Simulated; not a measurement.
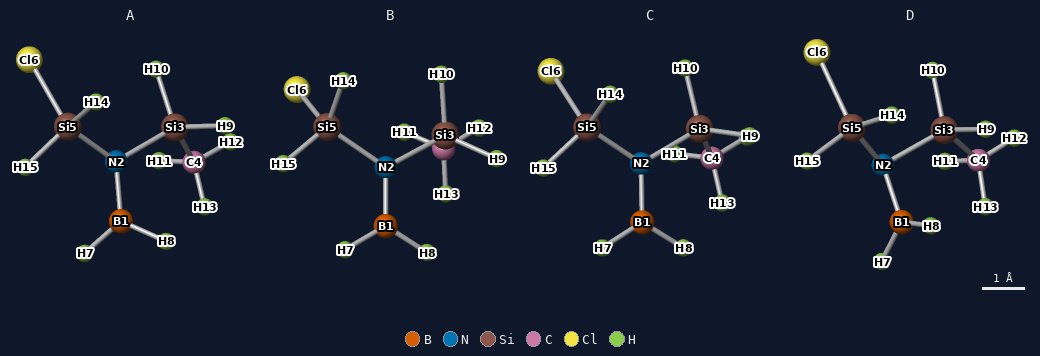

4 geometries from one relaxation of CH9BClNSi2 (coarse preliminary run), in shuffled order. A ball-and-stick model, seen from a free direction.

The start comes from a force field.

The calculation used RKS PBE-D4/def2-SVP. Settings: force threshold 0.03 eV/Å; at most 200 steps.

Q: Put them in the order of the run, from the start to the converged end.

A: D, A, C, B. They are steps 0, 5, 10, 20, at +39.0 kcal/mol, +17.1 kcal/mol, +1.57 kcal/mol relative to the last. Cl6 moves most after the best rigid fit: 1.58 Å. By element the largest moves are Cl 1.58 Å, H 1.37 Å, N 0.86 Å, Si 0.63 Å, C 0.46 Å, B 0.30 Å. Among the contacts that change: B1–N2 1.545 → 1.421 Å, B1–H8 1.124 → 1.221 Å, C4–H12 1.053 → 1.109 Å, C4–H13 1.148 → 1.109 Å. Bond angles that change, for instance: B1–N2–Si5 107.8° → 121.2°, B1–N2–Si3 105.8° → 118.3°, Si3–N2–Si5 108.5° → 120.3°. The energy falls by 39.0 kcal/mol in 19 accepted moves (20 points after the start). Largest force component: 4 eV/Å at the start, 0.029 eV/Å at the end. The line search rejected the trial step at point 11 of the run, counted from 0. The run took 46 s on 4 threads of Arm Neoverse V2, with other jobs on the host.
